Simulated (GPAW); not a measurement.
# one Pd atom in a Re chain: current against bias, fitted and tested on a withheld row

System: one Pd atom in a Re chain, 14 Re and 1 Pd in the cell. Cell as run: a = 9.000, b = 9.000, c = 33.946 Å, angles 90.0, 90.0, 90.0°, 15 atoms. From the study “Conductance along a series: segments of Pd in a Re chain”.

Method: GPAW LCAO, PAW setups; Landauer transmission from Green's functions with principal layers (ASE), zero bias; GPAW LCAO, PAW setups; Landauer transmission from Green's functions with principal layers (ASE), zero bias (GPAW 26.7.0). Settings shared by all rows: foreign atoms 1, DZP basis, RPBE, grid spacing 0.2 Å, smearing width 0.1 eV, energies (-2, 2, 0.05) eV, broadening 0.0001 eV, 10 k-points along the leads, period 11.25 Å, temperature 77 K. The geometry was built from estimated bond lengths and not relaxed, so the numbers describe this model structure. The run had no spin polarisation, so a magnetic state, which chains and small molecules with open shells often have, wasn't tested. Spin-orbit coupling is left out, which matters for the heavy atoms here. The currents use the zero-bias T(E) throughout, which holds only while the bias is small against the distance to the nearest feature.

Current through one cell, from the zero-bias transmission. not self-consistent under bias; the bias window is split evenly.

The table, with one value held back:

```
bias (V)  current (μA)
     0.1          17.8
     0.2          35.5
     0.5          88.6
       1             ?
     1.5         259.9
       2         341.9
```

**Question.** Fit the rows given and predict the current at bias = 1 V.

**Law.** With a transmission fixed at zero bias and a window split evenly, the current is odd in the bias: the first term is the conductance and the next ones follow the change of the transmission across the window. In symbols, I = c1 V + c3 V³ + c5 V⁵, with current in μA.

**Fit.** Least squares on 5 rows gives c1 = 177.765, c3 = -2.3786 and c5 = 0.16872.

```
bias (V)  computed     fit  computed − fit
     0.1      17.8   17.77            0.03
     0.2      35.5   35.53           -0.03
     0.5      88.6   88.59            0.01
     1.5     259.9  259.90            0.00
       2     341.9  341.90            0.00
```

In this fit the linear term is a conductance of 2.29 G₀ (G₀ = 77.48 μS).

**Prediction.** At bias = 1 V the law predicts 175.56 μA. The computed value is 175.3 μA, 0.26 below the prediction (0.1 % of it). The row lies between fitted rows, so this is an interpolation. The miss is 13 times the rms residual of the fit, 0.02.

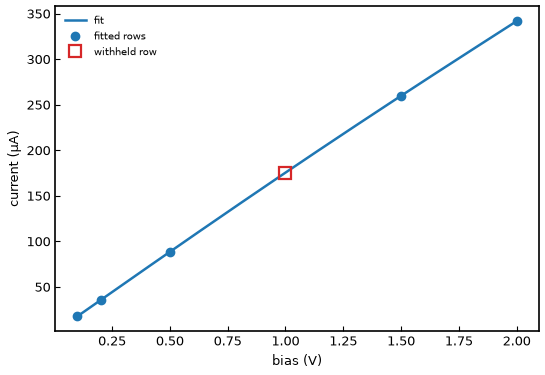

The rows, the fitted law and the withheld row.

The run (GPAW, transmission, RPBE, LCAO, Re14Pd, 15 atoms, k-mesh 1×1×3, basis dzp, transverse mesh 1×1) took 3 min on 1 thread of Arm Neoverse V1, shared host.

[Logs are printed without paths, hosts, clocks, repeated set-up lines and the standing remarks that a program may print on its own settings, such as how far it seeks lower states.]

[Hosts, paths, dates, database ids (printed as entryN), source tags and the programs' standing remarks are cut or masked in the printed files.]
